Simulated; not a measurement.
C3H9ClSi···Cl3FSn

The calculation's input:

```
crystal:
  periodic: [false, false, false]
  atoms:
    - {symbol: Si, position_ang: [-0.727264, -0.457492, -0.584094]}
    - {symbol: F, position_ang: [1.973667, 1.468373, 0.591692]}
    - {symbol: C, position_ang: [0.622895, -1.618920, -0.049738]}
    - {symbol: C, position_ang: [-0.177600, 0.694171, -1.934351]}
    - {symbol: C, position_ang: [-2.285040, -1.372666, -1.034154]}
    - {symbol: Sn, position_ang: [1.749381, 1.876716, 2.432040]}
    - {symbol: Cl, position_ang: [-1.227893, 0.731550, 1.071228]}
    - {symbol: Cl, position_ang: [0.247870, 3.563070, 2.728731]}
    - {symbol: Cl, position_ang: [3.814239, 2.642390, 3.058828]}
    - {symbol: Cl, position_ang: [1.308825, -0.031634, 3.598733]}
    - {symbol: H, position_ang: [0.324612, -2.192606, 0.830313]}
    - {symbol: H, position_ang: [0.847294, -2.323842, -0.855965]}
    - {symbol: H, position_ang: [1.535705, -1.069076, 0.185479]}
    - {symbol: H, position_ang: [0.087810, 0.126106, -2.830925]}
    - {symbol: H, position_ang: [0.697401, 1.262894, -1.614463]}
    - {symbol: H, position_ang: [-0.971642, 1.396011, -2.198516]}
    - {symbol: H, position_ang: [-2.620270, -2.006032, -0.209992]}
    - {symbol: H, position_ang: [-3.090893, -0.677672, -1.280026]}
    - {symbol: H, position_ang: [-2.109095, -2.011443, -1.904819]}
basis:
  gaussian: {orbitals: def2-TZVPP}
hamiltonian: {xc: pbe0, dispersion: d4}
output: {orbitals: {seedname: orbitals}}
```

Run with:

```sh
dft run in.yaml --threads 11 --pin off --events-out ev --progress --plain --max-ram 120832MiB --backend cuda --devices 0, --max-vram 75GiB
```

The product side of a reaction path; geometry: PBE0-D4/def2-TZVP; core potentials replace the inner electrons of Sn.

Theory: RKS PBE0-D4/def2-TZVPP.

Predict the electron density and electron localisation function between the atoms.

C–Si (1.86 Å): ρ is about 1 e/Å³ halfway; the ELF peaks at about 0.95 between the atoms (localised, covalent bonding).
Si–Cl (2.10 Å): ρ at the midpoint is about 0.83 e/Å³; the ELF peaks at about 0.85 between the atoms (a polar covalent bond).
C–H (1.09 Å): ρ is about 1.9 e/Å³ halfway; the ELF climbs to about 1 towards the hydrogen, as it does in any bond to H; a covalent bond by its length.

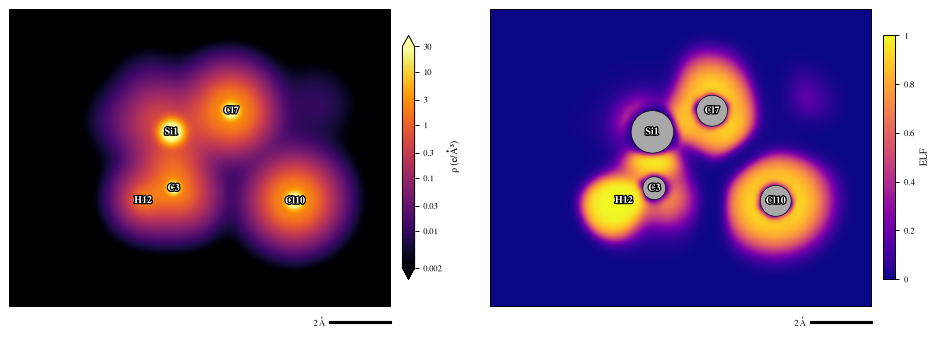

Computed electron density and electron localisation function on the plane of atoms Si1, C3 and H12, in this order. Grey discs cover the atomic cores in the ELF map. 

The PBE0-D4/def2-TZVPP run behind this (19 atoms in its input) took 2 s on one NVIDIA H100 GPU, with 11 threads of AMD EPYC 7R13. The host was shared with other jobs. The program was a development build.
